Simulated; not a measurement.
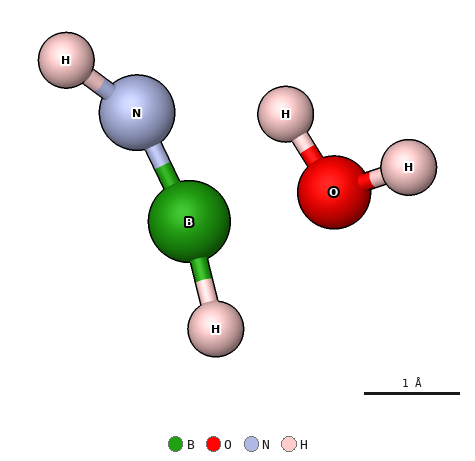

Figure 1. The structure as given in the input (ball-and-stick view, seen at a tilt). Bond lengths as drawn: B–H 1.19 Å, B–N 1.27 Å, H–N 1.00 Å and H–O 0.97 Å.

BNH4O: molecular dynamics (part 1 of 3)

System: BNH4O.
Method: UKS PBE0/def2-SVP.

It belongs to a series of runs on one base structure; here: dynamics from the highest image of the converged band.

## What the program printed
```
Engine: dft, x86_64-unknown-linux-gnu
Functional definition: PBE0
  parameter a = 0.25
  parameter kappa = 0.804
  parameter beta = 0.06672455060314922
  exchange = (1 - a)*pbe_x(kappa = kappa, mu = beta*pi^2/3) + a*exact_x
  correlation = pbe_c(beta = beta)
680 factors; integrals over basis functions are off by at most 6.1e-4 eV
mean field evaluation 1: about -4262.0012 eV, gradient 4.5e1 eV
mean field evaluation 2: about -4247.0292 eV, gradient 7.0e1 eV
mean field evaluation 4: about -4269.7908 eV, gradient 4.5e0 eV
mean field evaluation 8: about -4269.8970 eV, gradient 3.6e-2 eV
mean field -4269.89697230 eV, -156.9158194918 hartree, gradient 3.0e-5 eV, S^2 0.000000; 0 other end points of the search recorded, 0 dependent functions left out
the calculation of the forces begins
reference -4269.89699414 eV, -156.9158202944 hartree; 12, 12 occupied and 50, 50 virtual orbitals, 680 factors
md step     0: t =     0.00 fs  T =   100.0 K  F+E_penalty+E_count = -4269.89697230 eV  E_kin = 0.064630 eV  conserved = -4269.83234230 eV  (27 SCF iters)
these checks for a lower state are left out or cut short: starts, cluster_reference, orbital_swaps, neighbouring_geometries, increment
680 factors; integrals over basis functions are off by at most 6.4e-4 eV
mean field evaluation 16: about -4269.8563 eV, gradient 4.8e-1 eV
mean field -4269.89434591 eV, -156.9157229737 hartree, gradient 9.2e-6 eV, S^2 0.000000; 0 other end points of the search recorded, 0 dependent functions left out
the calculation of the forces begins
reference -4269.89436773 eV, -156.9157237758 hartree; 12, 12 occupied and 50, 50 virtual orbitals, 680 factors
md step     1: t =     0.50 fs  T =    96.0 K  F+E_penalty+E_count = -4269.89434591 eV  E_kin = 0.062055 eV  conserved = -4269.83229048 eV  (27 SCF iters)
[... from here on the SCF iterations and repeated set-up lines of each step are left out, up to the last step ...]
md step     2: t =     1.00 fs  T =    85.4 K  F+E_penalty+E_count = -4269.88735461 eV  E_kin = 0.055212 eV  conserved = -4269.83214266 eV  (27 SCF iters)
md step     3: t =     1.50 fs  T =    71.7 K  F+E_penalty+E_count = -4269.87832493 eV  E_kin = 0.046370 eV  conserved = -4269.83195468 eV  (25 SCF iters)
md step     4: t =     2.00 fs  T =    59.4 K  F+E_penalty+E_count = -4269.87019974 eV  E_kin = 0.038401 eV  conserved = -4269.83179876 eV  (26 SCF iters)
md step     5: t =     2.50 fs  T =    52.1 K  F+E_penalty+E_count = -4269.86541634 eV  E_kin = 0.033683 eV  conserved = -4269.83173303 eV  (25 SCF iters)
md step     6: t =     3.00 fs  T =    51.4 K  F+E_penalty+E_count = -4269.86500754 eV  E_kin = 0.033231 eV  conserved = -4269.83177662 eV  (26 SCF iters)
md step     7: t =     3.50 fs  T =    56.3 K  F+E_penalty+E_count = -4269.86830744 eV  E_kin = 0.036405 eV  conserved = -4269.83190264 eV  (27 SCF iters)
md step     8: t =     4.00 fs  T =    63.9 K  F+E_penalty+E_count = -4269.87336605 eV  E_kin = 0.041313 eV  conserved = -4269.83205261 eV  (26 SCF iters)
md step     9: t =     4.50 fs  T =    70.7 K  F+E_penalty+E_count = -4269.87785008 eV  E_kin = 0.045686 eV  conserved = -4269.83216449 eV  (27 SCF iters)
md step    10: t =     5.00 fs  T =    74.0 K  F+E_penalty+E_count = -4269.88000059 eV  E_kin = 0.047801 eV  conserved = -4269.83219983 eV  (27 SCF iters)
md step    11: t =     5.50 fs  T =    72.8 K  F+E_penalty+E_count = -4269.87922982 eV  E_kin = 0.047072 eV  conserved = -4269.83215785 eV  (27 SCF iters)
md step    12: t =     6.00 fs  T =    68.2 K  F+E_penalty+E_count = -4269.87613976 eV  E_kin = 0.044069 eV  conserved = -4269.83207115 eV  (27 SCF iters)
md step    13: t =     6.50 fs  T =    62.0 K  F+E_penalty+E_count = -4269.87202859 eV  E_kin = 0.040042 eV  conserved = -4269.83198613 eV  (27 SCF iters)
md step    14: t =     7.00 fs  T =    56.1 K  F+E_penalty+E_count = -4269.86818526 eV  E_kin = 0.036248 eV  conserved = -4269.83193764 eV  (27 SCF iters)
md step    15: t =     7.50 fs  T =    51.7 K  F+E_penalty+E_count = -4269.86535304 eV  E_kin = 0.033420 eV  conserved = -4269.83193323 eV  (27 SCF iters)
md step    16: t =     8.00 fs  T =    49.0 K  F+E_penalty+E_count = -4269.86361109 eV  E_kin = 0.031658 eV  conserved = -4269.83195335 eV  (26 SCF iters)
md step    17: t =     8.50 fs  T =    47.5 K  F+E_penalty+E_count = -4269.86266580 eV  E_kin = 0.030698 eV  conserved = -4269.83196817 eV  (25 SCF iters)
md step    18: t =     9.00 fs  T =    46.9 K  F+E_penalty+E_count = -4269.86229896 eV  E_kin = 0.030340 eV  conserved = -4269.83195918 eV  (26 SCF iters)
md step    19: t =     9.50 fs  T =    47.5 K  F+E_penalty+E_count = -4269.86264574 eV  E_kin = 0.030713 eV  conserved = -4269.83193234 eV  (26 SCF iters)
md step    20: t =    10.00 fs  T =    49.8 K  F+E_penalty+E_count = -4269.86410328 eV  E_kin = 0.032188 eV  conserved = -4269.83191497 eV  (28 SCF iters)
md step    21: t =    10.50 fs  T =    54.1 K  F+E_penalty+E_count = -4269.86691869 eV  E_kin = 0.034981 eV  conserved = -4269.83193742 eV  (26 SCF iters)
md step    22: t =    11.00 fs  T =    59.9 K  F+E_penalty+E_count = -4269.87073176 eV  E_kin = 0.038720 eV  conserved = -4269.83201130 eV  (26 SCF iters)
md step    23: t =    11.50 fs  T =    65.4 K  F+E_penalty+E_count = -4269.87440760 eV  E_kin = 0.042291 eV  conserved = -4269.83211665 eV  (26 SCF iters)
md step    24: t =    12.00 fs  T =    68.3 K  F+E_penalty+E_count = -4269.87634712 eV  E_kin = 0.044139 eV  conserved = -4269.83220840 eV  (26 SCF iters)
md step    25: t =    12.50 fs  T =    66.4 K  F+E_penalty+E_count = -4269.87517985 eV  E_kin = 0.042942 eV  conserved = -4269.83223785 eV  (27 SCF iters)
md step    26: t =    13.00 fs  T =    59.3 K  F+E_penalty+E_count = -4269.87050767 eV  E_kin = 0.038329 eV  conserved = -4269.83217819 eV  (27 SCF iters)
md step    27: t =    13.50 fs  T =    48.4 K  F+E_penalty+E_count = -4269.86331032 eV  E_kin = 0.031270 eV  conserved = -4269.83204032 eV  (27 SCF iters)
md step    28: t =    14.00 fs  T =    37.0 K  F+E_penalty+E_count = -4269.85576806 eV  E_kin = 0.023896 eV  conserved = -4269.83187185 eV  (27 SCF iters)
md step    29: t =    14.50 fs  T =    29.1 K  F+E_penalty+E_count = -4269.85051791 eV  E_kin = 0.018778 eV  conserved = -4269.83173992 eV  (26 SCF iters)
md step    30: t =    15.00 fs  T =    27.7 K  F+E_penalty+E_count = -4269.84961748 eV  E_kin = 0.017916 eV  conserved = -4269.83170164 eV  (26 SCF iters)
md step    31: t =    15.50 fs  T =    33.9 K  F+E_penalty+E_count = -4269.85365836 eV  E_kin = 0.021880 eV  conserved = -4269.83177854 eV  (26 SCF iters)
md step    32: t =    16.00 fs  T =    45.6 K  F+E_penalty+E_count = -4269.86143769 eV  E_kin = 0.029494 eV  conserved = -4269.83194344 eV  (26 SCF iters)
md step    33: t =    16.50 fs  T =    59.2 K  F+E_penalty+E_count = -4269.87037886 eV  E_kin = 0.038248 eV  conserved = -4269.83213093 eV  (27 SCF iters)
md step    34: t =    17.00 fs  T =    70.1 K  F+E_penalty+E_count = -4269.87754206 eV  E_kin = 0.045275 eV  conserved = -4269.83226659 eV  (26 SCF iters)
md step    35: t =    17.50 fs  T =    75.0 K  F+E_penalty+E_count = -4269.88077701 eV  E_kin = 0.048476 eV  conserved = -4269.83230061 eV  (27 SCF iters)
md step    36: t =    18.00 fs  T =    73.1 K  F+E_penalty+E_count = -4269.87950142 eV  E_kin = 0.047273 eV  conserved = -4269.83222866 eV  (27 SCF iters)
md step    37: t =    18.50 fs  T =    66.1 K  F+E_penalty+E_count = -4269.87478137 eV  E_kin = 0.042691 eV  conserved = -4269.83209009 eV  (27 SCF iters)
md step    38: t =    19.00 fs  T =    56.9 K  F+E_penalty+E_count = -4269.86873614 eV  E_kin = 0.036791 eV  conserved = -4269.83194557 eV  (27 SCF iters)
md step    39: t =    19.50 fs  T =    49.1 K  F+E_penalty+E_count = -4269.86360350 eV  E_kin = 0.031756 eV  conserved = -4269.83184788 eV  (26 SCF iters)
md step    40: t =    20.00 fs  T =    45.0 K  F+E_penalty+E_count = -4269.86091679 eV  E_kin = 0.029096 eV  conserved = -4269.83182071 eV  (26 SCF iters)
md step    41: t =    20.50 fs  T =    45.3 K  F+E_penalty+E_count = -4269.86112180 eV  E_kin = 0.029266 eV  conserved = -4269.83185576 eV  (26 SCF iters)
md step    42: t =    21.00 fs  T =    49.1 K  F+E_penalty+E_count = -4269.86368788 eV  E_kin = 0.031762 eV  conserved = -4269.83192540 eV  (28 SCF iters)
md step    43: t =    21.50 fs  T =    55.0 K  F+E_penalty+E_count = -4269.86752863 eV  E_kin = 0.035529 eV  conserved = -4269.83199995 eV  (26 SCF iters)
md step    44: t =    22.00 fs  T =    61.0 K  F+E_penalty+E_count = -4269.87146888 eV  E_kin = 0.039410 eV  conserved = -4269.83205931 eV  (27 SCF iters)
md step    45: t =    22.50 fs  T =    65.7 K  F+E_penalty+E_count = -4269.87457153 eV  E_kin = 0.042476 eV  conserved = -4269.83209582 eV  (27 SCF iters)
md step    46: t =    23.00 fs  T =    68.3 K  F+E_penalty+E_count = -4269.87626901 eV  E_kin = 0.044158 eV  conserved = -4269.83211121 eV  (27 SCF iters)
md step    47: t =    23.50 fs  T =    68.4 K  F+E_penalty+E_count = -4269.87634109 eV  E_kin = 0.044230 eV  conserved = -4269.83211130 eV  (27 SCF iters)
md step    48: t =    24.00 fs  T =    66.1 K  F+E_penalty+E_count = -4269.87482317 eV  E_kin = 0.042723 eV  conserved = -4269.83210041 eV  (26 SCF iters)
md step    49: t =    24.50 fs  T =    61.7 K  F+E_penalty+E_count = -4269.87193415 eV  E_kin = 0.039857 eV  conserved = -4269.83207759 eV  (25 SCF iters)
md step    50: t =    25.00 fs  T =    55.8 K  F+E_penalty+E_count = -4269.86808350 eV  E_kin = 0.036046 eV  conserved = -4269.83203756 eV  (27 SCF iters)
md step    51: t =    25.50 fs  T =    49.5 K  F+E_penalty+E_count = -4269.86394267 eV  E_kin = 0.031965 eV  conserved = -4269.83197754 eV  (26 SCF iters)
md step    52: t =    26.00 fs  T =    44.2 K  F+E_penalty+E_count = -4269.86047570 eV  E_kin = 0.028569 eV  conserved = -4269.83190641 eV  (26 SCF iters)
md step    53: t =    26.50 fs  T =    41.7 K  F+E_penalty+E_count = -4269.85879614 eV  E_kin = 0.026949 eV  conserved = -4269.83184754 eV  (26 SCF iters)
md step    54: t =    27.00 fs  T =    43.3 K  F+E_penalty+E_count = -4269.85981090 eV  E_kin = 0.027981 eV  conserved = -4269.83182956 eV  (26 SCF iters)
md step    55: t =    27.50 fs  T =    49.4 K  F+E_penalty+E_count = -4269.86378258 eV  E_kin = 0.031912 eV  conserved = -4269.83187098 eV  (26 SCF iters)
md step    56: t =    28.00 fs  T =    58.9 K  F+E_penalty+E_count = -4269.87004896 eV  E_kin = 0.038083 eV  conserved = -4269.83196638 eV  (26 SCF iters)
md step    57: t =    28.50 fs  T =    69.7 K  F+E_penalty+E_count = -4269.87710140 eV  E_kin = 0.045015 eV  conserved = -4269.83208638 eV  (26 SCF iters)
md step    58: t =    29.00 fs  T =    78.7 K  F+E_penalty+E_count = -4269.88303789 eV  E_kin = 0.050849 eV  conserved = -4269.83218914 eV  (27 SCF iters)
md step    59: t =    29.50 fs  T =    83.5 K  F+E_penalty+E_count = -4269.88621318 eV  E_kin = 0.053975 eV  conserved = -4269.83223840 eV  (27 SCF iters)
md step    60: t =    30.00 fs  T =    82.9 K  F+E_penalty+E_count = -4269.88581184 eV  E_kin = 0.053594 eV  conserved = -4269.83221736 eV  (26 SCF iters)
md step    61: t =    30.50 fs  T =    77.4 K  F+E_penalty+E_count = -4269.88212451 eV  E_kin = 0.049992 eV  conserved = -4269.83213286 eV  (27 SCF iters)
md step    62: t =    31.00 fs  T =    68.8 K  F+E_penalty+E_count = -4269.87645280 eV  E_kin = 0.044442 eV  conserved = -4269.83201069 eV  (26 SCF iters)
md step    63: t =    31.50 fs  T =    60.1 K  F+E_penalty+E_count = -4269.87070710 eV  E_kin = 0.038820 eV  conserved = -4269.83188681 eV  (26 SCF iters)
md step    64: t =    32.00 fs  T =    54.2 K  F+E_penalty+E_count = -4269.86683424 eV  E_kin = 0.035036 eV  conserved = -4269.83179806 eV  (28 SCF iters)
md step    65: t =    32.50 fs  T =    53.3 K  F+E_penalty+E_count = -4269.86622829 eV  E_kin = 0.034455 eV  conserved = -4269.83177283 eV  (26 SCF iters)
md step    66: t =    33.00 fs  T =    58.0 K  F+E_penalty+E_count = -4269.86928177 eV  E_kin = 0.037460 eV  conserved = -4269.83182143 eV  (25 SCF iters)
md step    67: t =    33.50 fs  T =    67.0 K  F+E_penalty+E_count = -4269.87523118 eV  E_kin = 0.043302 eV  conserved = -4269.83192906 eV  (26 SCF iters)
md step    68: t =    34.00 fs  T =    77.9 K  F+E_penalty+E_count = -4269.88239845 eV  E_kin = 0.050340 eV  conserved = -4269.83205798 eV  (26 SCF iters)
md step    69: t =    34.50 fs  T =    87.6 K  F+E_penalty+E_count = -4269.88878513 eV  E_kin = 0.056623 eV  conserved = -4269.83216181 eV  (25 SCF iters)
md step    70: t =    35.00 fs  T =    93.7 K  F+E_penalty+E_count = -4269.89279285 eV  E_kin = 0.060587 eV  conserved = -4269.83220615 eV  (26 SCF iters)
md step    71: t =    35.50 fs  T =    95.3 K  F+E_penalty+E_count = -4269.89375554 eV  E_kin = 0.061573 eV  conserved = -4269.83218277 eV  (26 SCF iters)
md step    72: t =    36.00 fs  T =    92.8 K  F+E_penalty+E_count = -4269.89206877 eV  E_kin = 0.059960 eV  conserved = -4269.83210850 eV  (26 SCF iters)
md step    73: t =    36.50 fs  T =    88.1 K  F+E_penalty+E_count = -4269.88892876 eV  E_kin = 0.056916 eV  conserved = -4269.83201270 eV  (26 SCF iters)
md step    74: t =    37.00 fs  T =    83.5 K  F+E_penalty+E_count = -4269.88586918 eV  E_kin = 0.053945 eV  conserved = -4269.83192418 eV  (26 SCF iters)
md step    75: t =    37.50 fs  T =    81.1 K  F+E_penalty+E_count = -4269.88430033 eV  E_kin = 0.052435 eV  conserved = -4269.83186489 eV  (26 SCF iters)
md step    76: t =    38.00 fs  T =    82.5 K  F+E_penalty+E_count = -4269.88515838 eV  E_kin = 0.053310 eV  conserved = -4269.83184848 eV  (26 SCF iters)
md step    77: t =    38.50 fs  T =    87.9 K  F+E_penalty+E_count = -4269.88869506 eV  E_kin = 0.056817 eV  conserved = -4269.83187846 eV  (26 SCF iters)
md step    78: t =    39.00 fs  T =    96.7 K  F+E_penalty+E_count = -4269.89443304 eV  E_kin = 0.062487 eV  conserved = -4269.83194559 eV  (26 SCF iters)
md step    79: t =    39.50 fs  T =   107.2 K  F+E_penalty+E_count = -4269.90131588 eV  E_kin = 0.069287 eV  conserved = -4269.83202929 eV  (26 SCF iters)
md step    80: t =    40.00 fs  T =   117.5 K  F+E_penalty+E_count = -4269.90802506 eV  E_kin = 0.075920 eV  conserved = -4269.83210504 eV  (26 SCF iters)
md step    81: t =    40.50 fs  T =   125.6 K  F+E_penalty+E_count = -4269.91335115 eV  E_kin = 0.081196 eV  conserved = -4269.83215479 eV  (27 SCF iters)
md step    82: t =    41.00 fs  T =   130.4 K  F+E_penalty+E_count = -4269.91647297 eV  E_kin = 0.084301 eV  conserved = -4269.83217226 eV  (27 SCF iters)
md step    83: t =    41.50 fs  T =   131.4 K  F+E_penalty+E_count = -4269.91706574 eV  E_kin = 0.084905 eV  conserved = -4269.83216036 eV  (27 SCF iters)
md step    84: t =    42.00 fs  T =   128.7 K  F+E_penalty+E_count = -4269.91527455 eV  E_kin = 0.083151 eV  conserved = -4269.83212371 eV  (27 SCF iters)
md step    85: t =    42.50 fs  T =   123.2 K  F+E_penalty+E_count = -4269.91165681 eV  E_kin = 0.079593 eV  conserved = -4269.83206389 eV  (27 SCF iters)
md step    86: t =    43.00 fs  T =   116.3 K  F+E_penalty+E_count = -4269.90715669 eV  E_kin = 0.075174 eV  conserved = -4269.83198298 eV  (28 SCF iters)
md step    87: t =    43.50 fs  T =   110.1 K  F+E_penalty+E_count = -4269.90305709 eV  E_kin = 0.071165 eV  conserved = -4269.83189242 eV  (27 SCF iters)
md step    88: t =    44.00 fs  T =   106.7 K  F+E_penalty+E_count = -4269.90078231 eV  E_kin = 0.068965 eV  conserved = -4269.83181758 eV  (26 SCF iters)
md step    89: t =    44.50 fs  T =   107.9 K  F+E_penalty+E_count = -4269.90149486 eV  E_kin = 0.069705 eV  conserved = -4269.83178990 eV  (26 SCF iters)
md step    90: t =    45.00 fs  T =   114.2 K  F+E_penalty+E_count = -4269.90561188 eV  E_kin = 0.073782 eV  conserved = -4269.83182949 eV  (26 SCF iters)
md step    91: t =    45.50 fs  T =   124.7 K  F+E_penalty+E_count = -4269.91250348 eV  E_kin = 0.080573 eV  conserved = -4269.83193061 eV  (26 SCF iters)
md step    92: t =    46.00 fs  T =   137.0 K  F+E_penalty+E_count = -4269.92058977 eV  E_kin = 0.088529 eV  conserved = -4269.83206099 eV  (26 SCF iters)
md step    93: t =    46.50 fs  T =   148.0 K  F+E_penalty+E_count = -4269.92784553 eV  E_kin = 0.095670 eV  conserved = -4269.83217535 eV  (26 SCF iters)
md step    94: t =    47.00 fs  T =   155.1 K  F+E_penalty+E_count = -4269.93250638 eV  E_kin = 0.100272 eV  conserved = -4269.83223404 eV  (27 SCF iters)
md step    95: t =    47.50 fs  T =   157.0 K  F+E_penalty+E_count = -4269.93368909 eV  E_kin = 0.101472 eV  conserved = -4269.83221698 eV  (27 SCF iters)
md step    96: t =    48.00 fs  T =   154.1 K  F+E_penalty+E_count = -4269.93170367 eV  E_kin = 0.099574 eV  conserved = -4269.83212931 eV  (27 SCF iters)
```

Run time: the PBE0/def2-SVP dynamics run behind this (7 atoms in its input) took 2.9 min on 2 threads of Intel Xeon Platinum 8488C (Sapphire Rapids), with a peak memory of 0.15 GiB. The command was `dft run input.yaml --threads 2 --pin off --max-ram 3072MiB --backend cpu --events-out ev --progress --plain --runs-dir out`. The host was shared with other jobs. The program was a development build.
